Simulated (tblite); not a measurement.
**Molecular dynamics, with input and output: C2H3GeO4 (charge −1) (part 1 of 2)**

The run: molecular dynamics of C2H3GeO4, charge −1, SMILES O=[C]([O-])[GeH2][C](=O)O. Method and program: GFN2-xTB Langevin dynamics, gas phase (tblite 0.8.0).

It belongs to a series of runs on one base structure; here: H on Ge replaced by COO-.

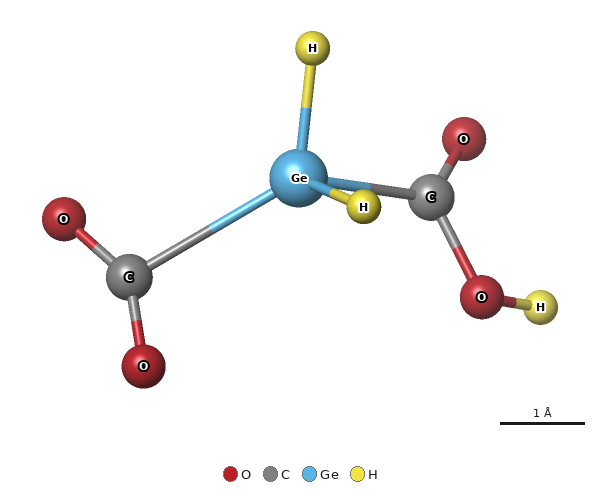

**Figure 1.** The input geometry (ball-and-stick view, seen at a tilt). Sticks mark near contacts.

### Input
```
{"job": {"kind": "md", "xc": "GFN2-xTB", "basis": "xTB", "temperature": 300, "steps": 2000, "every": 50}, "charge": -1, "multiplicity": 1}
O     -2.000424    -2.024318     0.169406
C     -2.151346    -0.962976    -0.339830
O     -2.793322    -0.349230    -1.127573
Ge    -0.533472     0.476104     0.639307
C      1.383815     0.521572     0.072166
O      1.958402     1.315594    -0.646625
O      2.053304    -0.593114     0.470085
H     -0.201408     0.174818     2.143957
H     -0.656696     2.032565     0.853896
H      2.950030    -0.586361     0.090539
```

The first line tells a small driver script what to run in tblite; the rest is the geometry in Å.

Hardware: 1 CPU thread, shared host.

Launched with:
```bash
OMP_NUM_THREADS=1 python <driver script> task.json out
```

### Output
```
t/fs     T/K      E/eV
    0.0   254.2   -660.10507
   25.0   147.2   -659.95139
   50.0   199.2   -659.94961
   75.0   238.2   -659.94854
  100.0   189.9   -659.97148
  125.0   135.3   -659.95037
  150.0   175.1   -660.00000
  175.0   127.4   -659.92711
  200.0   202.3   -659.97148
  225.0   237.2   -659.92111
  250.0   243.6   -659.89844
  275.0   281.3   -659.73381
  300.0   310.0   -659.72249
  325.0   370.3   -659.88385
  350.0   378.5   -659.86015
  375.0   216.9   -659.78625
  400.0   212.1   -659.84223
  425.0   218.4   -659.92232
  450.0   221.7   -659.89085
  475.0   200.0   -659.92492
  500.0   262.2   -659.85940
  525.0   222.9   -659.77593
  550.0   351.0   -659.89083
  575.0   357.0   -659.88325
  600.0   299.6   -659.88981
  625.0   325.5   -659.82891
  650.0   239.0   -659.88278
  675.0   300.5   -659.92563
  700.0   337.2   -659.85311
  725.0   390.4   -659.94006
  750.0   299.7   -659.84854
  775.0   363.2   -659.84385
  800.0   229.8   -659.62009
  825.0   309.8   -659.68336
  850.0   346.9   -659.82385
  875.0   235.5   -659.82369
  900.0   331.7   -659.83557
  925.0   257.9   -659.76134
  950.0   256.5   -659.66007
  975.0   283.5   -659.60441
 1000.0   301.6   -659.67927
```

### Trajectory as extended XYZ (Å, eV, eV/Å), 41 frames, from step=0 to step=40
```
10
Properties=species:S:1:pos:R:3:forces:R:3 step=0 time_fs=0.0 energy=-660.10507 temperature=254.2
O    -2.0004   -2.0243    0.1694   -0.0024   0.0005  -0.0025
C    -2.1513   -0.9630   -0.3398   -0.0019  -0.0016  -0.0048
O    -2.7933   -0.3492   -1.1276    0.0023   0.0026   0.0077
Ge   -0.5335    0.4761    0.6393   -0.0033  -0.0029   0.0046
C     1.3838    0.5216    0.0722    0.0057   0.0014  -0.0030
O     1.9584    1.3156   -0.6466    0.0011   0.0038  -0.0040
O     2.0533   -0.5931    0.4701   -0.0032  -0.0019   0.0046
H    -0.2014    0.1748    2.1440   -0.0001   0.0025  -0.0005
H    -0.6567    2.0326    0.8539   -0.0028  -0.0038  -0.0024
H     2.9500   -0.5864    0.0905    0.0045  -0.0006   0.0004
10
Properties=species:S:1:pos:R:3:forces:R:3 step=1 time_fs=25.0 energy=-659.95139 temperature=147.2
O    -1.9541   -2.0828    0.1466   -0.2361   1.5013  -0.8372
C    -2.1136   -1.0069   -0.3685   -0.4612  -0.6608   0.0791
O    -2.7429   -0.3669   -1.1633    0.6629  -0.8013   0.7728
Ge   -0.5783    0.4966    0.6742    0.5080   0.3265   0.5163
C     1.3477    0.5252    0.0773   -0.5114  -2.0697   0.9091
O     1.9335    1.2837   -0.6220    0.8512   1.3870  -1.1036
O     1.9821   -0.7030    0.3497   -1.2971   0.5594   0.4095
H    -0.1510    0.4487    2.2121   -0.1376  -0.3265  -0.0752
H    -0.6535    2.0757    0.8409   -0.1552   0.0139  -0.2927
H     2.7675   -0.7854   -0.1797    0.7765   0.0701  -0.3781
10
Properties=species:S:1:pos:R:3:forces:R:3 step=2 time_fs=50.0 energy=-659.94961 temperature=199.2
O    -1.9346   -2.1192    0.1076   -0.1900   1.3207  -0.5114
C    -2.0914   -1.0194   -0.3669   -0.4059  -0.4133  -0.4112
O    -2.7177   -0.4233   -1.2132    0.7678  -0.7063   1.0664
Ge   -0.6179    0.5041    0.7264   -0.6524  -0.3934  -0.6749
C     1.2538    0.4174    0.0535    1.0916  -0.0666   0.0112
O     1.8619    1.2873   -0.5493   -0.3430  -0.4874   0.2987
O     1.8956   -0.8004    0.2535   -0.1149   0.7105   0.1053
H    -0.4216    0.4123    2.2712    0.2933   0.1224   0.0312
H    -0.7681    2.0698    0.5774    0.1247  -0.1504   0.1898
H     2.8431   -0.7446   -0.0023   -0.5712   0.0637  -0.1051
10
Properties=species:S:1:pos:R:3:forces:R:3 step=3 time_fs=75.0 energy=-659.94854 temperature=238.2
O    -1.9581   -2.1018    0.0523    0.0745  -0.2761   0.0074
C    -2.1462   -1.0522   -0.4461   -0.4688   0.4215  -0.2400
O    -2.7382   -0.4198   -1.2572    0.4478  -0.1929   0.3912
Ge   -0.7029    0.5152    0.7336   -0.1156   0.4339   0.1070
C     1.1421    0.4255    0.0565    1.2163   0.6417  -0.8668
O     1.8148    1.3306   -0.4417   -0.5565  -1.1020   0.4093
O     1.7257   -0.8202    0.1644   -0.8858   0.4088   0.1268
H     0.0318    0.7079    2.1308   -0.3001  -0.1323   0.2507
H    -0.7431    2.1102    0.5140   -0.1184  -0.2400   0.0029
H     2.5778   -0.7958   -0.2663    0.7065   0.0374  -0.1885
10
Properties=species:S:1:pos:R:3:forces:R:3 step=4 time_fs=100.0 energy=-659.97148 temperature=189.9
O    -1.9361   -2.1260   -0.0439   -0.2174   0.0326   0.0495
C    -2.1611   -1.0333   -0.4464    0.4251   0.1141  -0.1436
O    -2.7186   -0.3846   -1.2702   -0.2090  -0.1171   0.0465
Ge   -0.7683    0.4945    0.7455   -0.0583  -0.2723  -0.6799
C     1.1229    0.4603   -0.0301   -1.1801  -0.3425   0.7613
O     1.8550    1.3509   -0.3600    0.7557   0.7113  -0.3706
O     1.5572   -0.8121    0.0021    1.0817  -0.4281   0.1349
H    -0.2492    0.4132    2.1951    0.2480  -0.0435   0.3831
H    -0.8875    2.0428    0.7766    0.0093   0.2436  -0.0055
H     2.5493   -0.8710   -0.1051   -0.8551   0.1019  -0.1758
10
Properties=species:S:1:pos:R:3:forces:R:3 step=5 time_fs=125.0 energy=-659.95037 temperature=135.3
O    -1.9386   -2.1107   -0.1106    0.1802  -0.9554   0.3017
C    -2.1016   -1.0013   -0.4729   -0.6022   0.9477  -0.5979
O    -2.7193   -0.3448   -1.2631    0.2730  -0.1392   0.2267
Ge   -0.8076    0.4445    0.7557    0.3261  -0.1313  -0.2766
C     1.0744    0.5076   -0.0044   -0.3342  -1.7606   0.3450
O     1.8733    1.3386   -0.3282    0.2849   0.8881  -0.2879
O     1.4746   -0.8347   -0.1809   -0.7909   1.0463   0.1910
H    -0.2504    0.3407    2.2146    0.0072   0.0729   0.1304
H    -1.0772    1.9737    0.7579    0.0855   0.2515   0.1075
H     2.3022   -0.7934   -0.6607    0.5704  -0.2201  -0.1399
10
Properties=species:S:1:pos:R:3:forces:R:3 step=6 time_fs=150.0 energy=-660.00000 temperature=175.1
O    -1.9604   -2.1129   -0.1467   -0.2022  -0.0081   0.2002
C    -2.1774   -0.9959   -0.4788    0.7048  -0.6753   0.0502
O    -2.7144   -0.3154   -1.2753   -0.5489   0.5513  -0.3755
Ge   -0.7772    0.4147    0.7829    0.2644   0.4511   0.4214
C     1.0986    0.4632    0.0073   -0.2075  -0.2448  -0.2618
O     1.8732    1.3592   -0.2628   -0.1425  -0.3664   0.1590
O     1.4290   -0.8326   -0.3246    0.5231   0.6679   0.2021
H    -0.1891    0.2964    2.3085   -0.0868  -0.0885  -0.2593
H    -0.9009    2.0173    0.9377   -0.0086  -0.1561  -0.0698
H     2.3595   -0.8359   -0.6324   -0.2957  -0.1310  -0.0665
10
Properties=species:S:1:pos:R:3:forces:R:3 step=7 time_fs=175.0 energy=-659.92711 temperature=127.4
O    -2.0627   -2.1307   -0.1324    0.5560  -0.5015   0.3541
C    -2.1335   -1.0075   -0.4938   -0.7519   0.0851   0.0760
O    -2.7482   -0.3231   -1.2437    0.2069   0.5485  -0.2642
Ge   -0.6941    0.3751    0.7966   -0.6213   0.0216   0.6946
C     1.1021    0.3878    0.0193    0.1519   0.8412   0.1618
O     1.8172    1.3478   -0.1684    0.4300   0.0720  -0.3561
O     1.4767   -0.8363   -0.3428    0.4194  -0.8902  -0.6606
H    -0.0599    0.1064    2.2631   -0.2294  -0.1495  -0.2039
H    -0.8084    1.9536    1.1359    0.0644  -0.2699  -0.2285
H     2.3017   -0.8745   -0.8849   -0.2259   0.2427   0.4267
10
Properties=species:S:1:pos:R:3:forces:R:3 step=8 time_fs=200.0 energy=-659.97148 temperature=202.3
O    -2.0676   -2.1393   -0.0728   -0.1470  -0.5620   0.2390
C    -2.2608   -1.0328   -0.4222    1.0546  -0.1688   0.5131
O    -2.8028   -0.3007   -1.1545   -0.9222   0.7406  -0.8513
Ge   -0.6640    0.3075    0.8201   -0.3652   0.0575   0.1590
C     1.1808    0.3553    0.0485   -1.1891  -0.4039   0.4865
O     1.8429    1.3248   -0.2008    0.8834   0.8149  -0.2386
O     1.5648   -0.8541   -0.4051    0.2141  -0.3209   0.1690
H    -0.3251   -0.1690    2.3330    0.1876   0.1460  -0.2589
H    -0.6168    1.8750    1.1493   -0.0345  -0.1491   0.1357
H     2.4503   -0.7526   -0.7769    0.3185  -0.1543  -0.3535
10
Properties=species:S:1:pos:R:3:forces:R:3 step=9 time_fs=225.0 energy=-659.92111 temperature=237.2
O    -2.0090   -2.0871   -0.0291    0.8879  -4.0720   1.0832
C    -2.1848   -0.9986   -0.3419   -1.3070   3.5419  -1.0035
O    -2.9249   -0.3055   -0.9693    0.2016   0.2873  -0.1251
Ge   -0.6261    0.2357    0.8254    0.7833   0.1964  -0.2349
C     1.2720    0.3684    0.0031   -0.8343  -0.1596   0.1607
O     1.9401    1.3393   -0.2836    0.0999  -0.0307  -0.0502
O     1.6578   -0.8636   -0.4572   -0.1224   0.5021   0.0586
H    -0.0640   -0.5151    2.0742   -0.0939  -0.0469   0.1284
H    -0.6945    1.6628    1.5403    0.1648  -0.0471  -0.0134
H     2.4120   -0.7226   -1.0498    0.2201  -0.1715  -0.0038
10
Properties=species:S:1:pos:R:3:forces:R:3 step=10 time_fs=250.0 energy=-659.89844 temperature=243.6
O    -1.9496   -2.0670    0.0069   -0.4414   0.3352  -0.1226
C    -2.2409   -0.9286   -0.2428    2.6952  -2.8462   1.6532
O    -2.9805   -0.2577   -0.8145   -2.4892   2.1608  -1.7483
Ge   -0.5462    0.1544    0.8219    0.0931   0.9828  -0.4685
C     1.2787    0.4118   -0.0504    0.8091  -0.1498  -0.1058
O     2.0184    1.3441   -0.3214   -0.7134   0.0281   0.2827
O     1.7033   -0.8206   -0.4471    0.2022  -0.3604  -0.1236
H    -0.1157   -0.8340    1.8930    0.3167  -0.1087   0.3266
H    -0.5031    1.5154    1.7005    0.1217  -0.2469   0.0316
H     2.5861   -0.7933   -0.8949   -0.5940   0.2050   0.2747
10
Properties=species:S:1:pos:R:3:forces:R:3 step=11 time_fs=275.0 energy=-659.73381 temperature=281.3
O    -1.9999   -2.0369    0.0401    0.4037  -3.6648   0.5574
C    -2.2237   -0.9424   -0.2159   -1.6831   4.3001  -1.3372
O    -2.9694   -0.1558   -0.7425    0.7810  -1.0462   0.5013
Ge   -0.4638    0.0996    0.7913    0.4718   0.3473   1.0584
C     1.3210    0.3539   -0.0242    1.2333   1.0791  -0.9909
O     1.9541    1.3654   -0.2927   -0.3272  -0.3168   0.4136
O     1.7806   -0.8233   -0.4948   -1.7569  -1.4652   0.7778
H     0.1197   -1.0758    1.7494   -0.2445   0.2905  -0.1701
H    -0.1972    1.2914    1.9319   -0.1139  -0.2925  -0.2840
H     2.6407   -0.9785   -0.8512    1.2357   0.7685  -0.5264
10
Properties=species:S:1:pos:R:3:forces:R:3 step=12 time_fs=300.0 energy=-659.72249 temperature=310.0
O    -2.1056   -2.1349   -0.0291    0.1713  -0.0429   0.2482
C    -2.2608   -0.9754   -0.2007    1.6990  -2.1002   0.8810
O    -2.9192   -0.1702   -0.6958   -2.2990   2.3356  -1.5049
Ge   -0.4252    0.0989    0.7979   -0.6619  -1.4898   0.5846
C     1.3147    0.2804   -0.0718    0.7147  -1.0551   0.3199
O     1.8757    1.3122   -0.2909    0.5949   1.8821  -0.4381
O     1.8798   -0.8505   -0.5608   -0.2300  -1.1359  -0.4207
H    -0.1880   -1.1924    1.8571    0.2416   0.6245  -0.5141
H    -0.2456    1.1034    1.9401    0.2415   0.4532   0.2208
H     2.6266   -0.7690   -1.2081   -0.4721   0.5285   0.6233
10
Properties=species:S:1:pos:R:3:forces:R:3 step=13 time_fs=325.0 energy=-659.88385 temperature=370.3
O    -2.1495   -2.1573   -0.0713    0.4300  -1.9502   0.3061
C    -2.3354   -1.0321   -0.2669    0.0369   1.3380   0.1167
O    -3.0247   -0.1912   -0.7041   -0.4743   0.6748  -0.4038
Ge   -0.4281    0.0474    0.8441    0.6359  -0.8147  -0.2062
C     1.4018    0.2252   -0.0693   -0.8587  -1.4421  -0.3530
O     1.8827    1.2810   -0.3743    0.7046   1.1336  -0.1105
O     1.9669   -0.9072   -0.6660    0.6993   1.0763   0.0900
H     0.1362   -1.0923    1.9294   -0.1949   0.5611  -0.1780
H    -0.1607    1.3545    1.6928    0.0819  -0.0297   0.2517
H     2.7851   -0.5735   -1.1519   -1.0607  -0.5470   0.4870
10
Properties=species:S:1:pos:R:3:forces:R:3 step=14 time_fs=350.0 energy=-659.86015 temperature=378.5
O    -2.2195   -2.1301   -0.1276    0.3334  -2.8377   0.3305
C    -2.4614   -1.0159   -0.2755   -0.0537   2.1846  -0.2870
O    -3.1411   -0.1704   -0.7240    0.0063   0.4265   0.1059
Ge   -0.4106   -0.0440    0.8849    0.0408   0.5774  -0.4421
C     1.3176    0.2032   -0.2607    0.4639   0.7625   0.9544
O     1.8973    1.2611   -0.4977   -0.6816  -0.6624  -0.1445
O     1.9395   -0.9359   -0.6701   -0.7204  -0.0711  -0.0472
H     0.3187   -0.8355    2.0801    0.0690   0.0396  -0.1712
H    -0.1940    1.4208    1.6276    0.0234  -0.3628  -0.1354
H     2.6710   -0.6539   -1.2288    0.5189  -0.0564  -0.1633
10
Properties=species:S:1:pos:R:3:forces:R:3 step=15 time_fs=375.0 energy=-659.78625 temperature=216.9
O    -2.3110   -2.1797   -0.1697   -0.2148   1.3901  -0.2187
C    -2.4871   -1.0031   -0.3035    2.8739  -4.9123   1.8206
O    -3.1257   -0.1393   -0.6634   -2.3613   3.5258  -1.4057
Ge   -0.3946   -0.1007    0.8620   -0.2532   0.8399  -0.7751
C     1.3231    0.1759   -0.2011   -0.9094   1.4753  -0.1187
O     1.8314    1.2236   -0.6101   -0.1617  -0.9581   0.5428
O     1.7883   -0.9879   -0.6505    1.9332  -0.2772  -0.3245
H     0.2855   -1.0035    1.9000    0.2901  -0.1583   0.4185
H    -0.1606    1.3321    1.6440   -0.0648  -0.4844   0.0225
H     2.7030   -0.7955   -1.0354   -1.1320  -0.4409   0.0383
10
Properties=species:S:1:pos:R:3:forces:R:3 step=16 time_fs=400.0 energy=-659.84223 temperature=212.1
O    -2.3546   -2.1658   -0.2185    0.3418  -3.8062   0.2887
C    -2.4653   -1.0316   -0.2459   -0.4717   4.4896  -0.6553
O    -3.0680   -0.0690   -0.5976    0.0655  -0.5777   0.2692
Ge   -0.4281   -0.1166    0.7876   -0.1195   0.2189   0.6107
C     1.3003    0.1662   -0.1443   -0.8046   0.3980   0.7190
O     1.7732    1.1872   -0.6033    0.2652   0.1592  -0.2819
O     1.7657   -1.0265   -0.5782   -0.0180   0.0054  -0.3500
H     0.2146   -1.0678    1.8242    0.0456  -0.3930   0.1541
H    -0.3705    1.0643    1.9172    0.0131  -0.0788  -0.3995
H     2.2497   -0.7739   -1.3704    0.6826  -0.4154  -0.3550
10
Properties=species:S:1:pos:R:3:forces:R:3 step=17 time_fs=425.0 energy=-659.92232 temperature=218.4
O    -2.3370   -2.1671   -0.1974    0.3322   0.4122  -0.3298
C    -2.3350   -0.9772   -0.2838    0.4869  -1.7071   1.2349
O    -2.9975   -0.0454   -0.5199   -1.2752   1.4901  -0.9688
Ge   -0.4365   -0.1604    0.7877    0.0532   0.1186   0.6196
C     1.2853    0.1827   -0.1355   -0.0745  -0.0718  -0.0022
O     1.8223    1.1742   -0.5876   -0.0099  -0.0258   0.0927
O     1.7363   -1.0376   -0.4879    1.2888  -0.1443  -0.8930
H     0.0368   -1.2450    1.8847    0.1425   0.2850  -0.2543
H    -0.2853    1.0983    1.7883   -0.1713  -0.2257  -0.1135
H     2.5215   -0.9489   -1.1118   -0.7725  -0.1312   0.6144
10
Properties=species:S:1:pos:R:3:forces:R:3 step=18 time_fs=450.0 energy=-659.89085 temperature=221.7
O    -2.1453   -2.1144   -0.2353   -0.7287  -0.2002   0.2282
C    -2.3478   -0.9387   -0.1377    1.1831  -0.7869  -0.8992
O    -3.0318   -0.0652   -0.5505   -0.7305   0.4841   0.2236
Ge   -0.4485   -0.1730    0.8011    0.2096   0.2821   0.5507
C     1.2345    0.1594   -0.2117    0.9176  -0.1992  -0.1246
O     1.8381    1.1390   -0.6032   -0.3976  -0.0910   0.0248
O     1.7993   -1.0738   -0.4443   -1.0089   0.0287   0.4317
H     0.3753   -1.1468    1.7760   -0.3411   0.2917  -0.0362
H    -0.4492    1.1484    1.7043    0.2430  -0.0948   0.0169
H     2.6062   -1.0271   -0.9496    0.6537   0.2855  -0.4159
10
Properties=species:S:1:pos:R:3:forces:R:3 step=19 time_fs=475.0 energy=-659.92492 temperature=200.0
O    -2.1496   -2.1156   -0.2677    0.2337  -0.5746  -0.2302
C    -2.2891   -0.9384   -0.2633   -1.1778   0.5707   0.2208
O    -3.1075   -0.0988   -0.5173    0.6436  -0.1999  -0.0498
Ge   -0.4538   -0.1682    0.8068    0.4575   0.0305   0.3401
C     1.2709    0.1188   -0.1827    1.3011  -0.2458  -0.6139
O     1.8055    1.1447   -0.5820   -0.5647  -0.9418   0.3969
O     1.8891   -1.1000   -0.4492    0.3326   0.6072  -0.0393
H     0.0393   -1.2802    1.8574   -0.0174   0.1132  -0.4587
H    -0.0507    0.9577    1.8094   -0.1933   0.3384   0.1104
H     2.7917   -1.0357   -0.8750   -1.0152   0.3022   0.3235
10
Properties=species:S:1:pos:R:3:forces:R:3 step=20 time_fs=500.0 energy=-659.85940 temperature=262.2
O    -2.0995   -2.1463   -0.3351   -0.8654   2.2376   0.1110
C    -2.3691   -0.9647   -0.2596    1.8202  -3.0026  -0.0117
O    -3.1034   -0.1001   -0.5393   -1.1277   0.7979  -0.3019
Ge   -0.4378   -0.1698    0.8343   -0.5763  -1.3187   0.0015
C     1.2529    0.0116   -0.1062    0.7939  -0.7703   0.0701
O     1.7002    1.0585   -0.4937    0.3769   1.4228  -0.5358
O     2.0009   -1.1006   -0.4253   -1.3528  -0.3726   0.7000
H    -0.0065   -1.5711    1.4591   -0.1331   0.3806   0.1059
H    -0.0878    0.6791    2.0527    0.2889   0.3366   0.3825
H     2.6987   -0.8285   -1.0086    0.7755   0.2887  -0.5216
```

The tblite run behind this (10 atoms in its input) took 18 s (wall time) on one thread of AMD EPYC, with a peak memory of 0.18 GiB. The machine was shared with other jobs.
